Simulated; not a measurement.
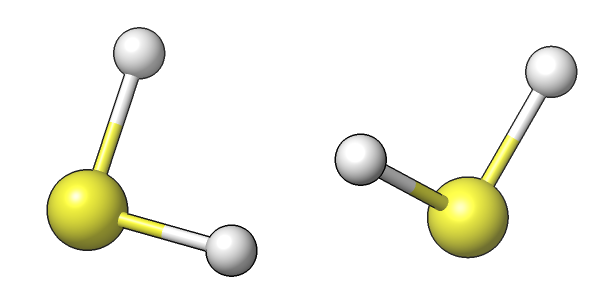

Two views of one molecule. Colours: hydrogen white, sulfur yellow.

Computed geometry: PBE0-D4/def2-TZVP optimisation.

Description:

The molecule is H2S. This geometry has C2v symmetry. Coordination: 1 S bent.

More results for the same structure follow; atom numbers are the same in all pictures, views and colours differ.

Shape

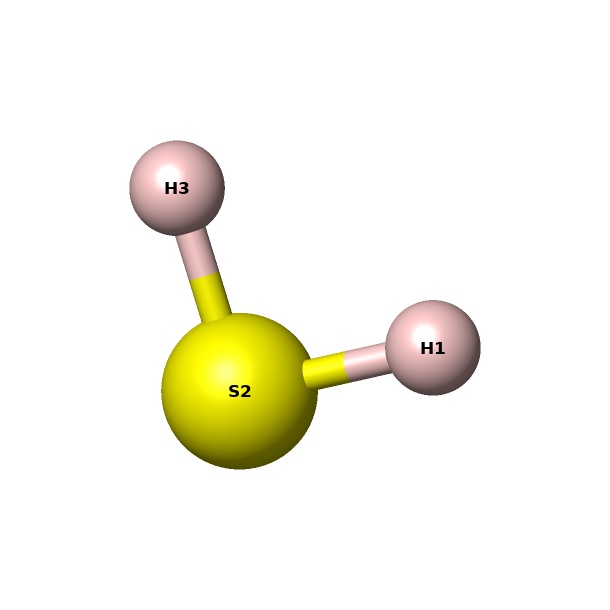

Estimate the angles H1–S2–H3.

| angle | degrees |
| --- | --- |
| H1–S2–H3 | 92.3 |

Dipole moment

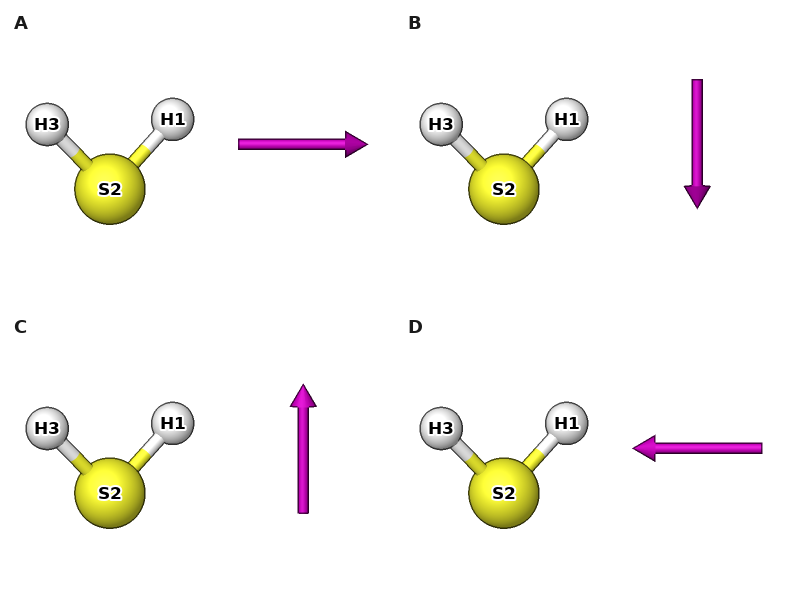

The same molecule four times, each with an arrow. Level of theory: RKS PBE0-D4/def2-TZVP.

Which arrow points along the dipole moment, from the negative to the positive end?

Answer. C. The dipole moment is 1.16 D; it points from the side of S2 to the side of H1, H3 (the outermost atoms at the two ends).

Electronic properties

Properties computed with RKS PBE0-D4/def2-TZVPP.

What does the calculation give?

- HOMO energy (Kohn–Sham orbital): −7.49 eV
- LUMO energy (Kohn–Sham orbital): 0.60 eV
- HOMO–LUMO gap: 8.09 eV

Charges

The questions are on Mulliken charges. Level of theory: RKS PBE0-D4/def2-TZVP.

Give the Mulliken charges atom by atom.

```csv
atom,value (e)
H1,0.17
S2,−0.35
H3,0.17
```

Mulliken values depend strongly on the basis set and can even reverse the polarity of a bond.

Wall times with 3 atoms in the input: PBE0-D4/def2-TZVPP, 0.2 s; PBE0-D4/def2-TZVP relaxation, 0.6 s; PBE0-D4/def2-TZVP vibrational analysis, 0.7 s. They ran on 4 threads of Arm Neoverse V2. Launch command: `dft run in.yaml --threads 4 --pin off --events-out ev --progress --plain --max-ram 9574MiB`. The times give a sense of scale, and aren't a controlled comparison. The hosts were shared, so the times are rough. The program was a development build.
